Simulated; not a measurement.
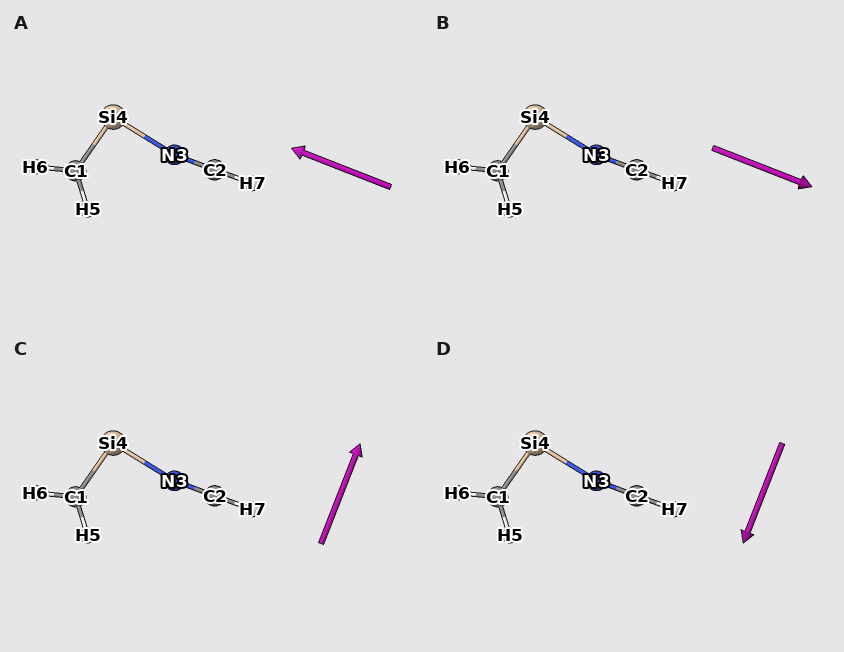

The same molecule four times, each with an arrow. Computed geometry: PBE0-D4/def2-TZVP optimisation. No frequency run is at hand to confirm it as a minimum. Method: RKS PBE0-D4/def2-TZVP.

**Which arrow points along the dipole moment, from the negative to the positive end?**

B. The dipole moment is 5.63 D; it points from the side of H6 to the side of H7 (the outermost atoms at the two ends).

The PBE0-D4/def2-TZVP run behind this (7 atoms in its input) took 24 s of wall time on 2 threads of Arm Neoverse V2. The host was shared, and the program was a development build.
